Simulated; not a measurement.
# Electrostatic potential of H/Ta(100)

A slab of H/Ta(100) between vacuum on both sides (RPBE, 9 × 9 k-points in the plane). The curve is the electrostatic potential energy of an electron, averaged over planes parallel to the surface; zero is the Fermi level.

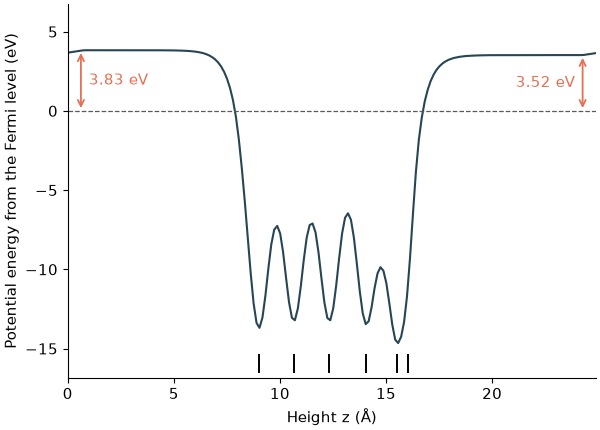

Away from the slab the potential is flat, and its height above the Fermi level is the work function: 3.52 eV on the upper face and 3.83 eV on the lower one. The difference of 0.31 eV is the step that the slab's dipole makes between its two sides. The kink at the cell's edge is the counter-step of the dipole correction. The ticks at the foot mark the six atomic layers, the adsorbate among them, 7.0 Å from the first to the last. There is one H atom to 11.0 Å² of surface. H sits on the upper face alone, in hollows; whether it would rather sit elsewhere isn't told here. The lower face is bare. Near the atoms the curve depends on how their cores are smoothed; only its flat parts count here. With so few layers the work function can still change by about a tenth of an eV as the slab grows.

Unless a measurement is named, the values are calculated.

Run time: 24 s on 4 threads of Arm Neoverse V2, shared host (relaxation of atoms, RPBE, Ta5H, 6 atoms, k-mesh 9×9×1, cutoff 420 eV).
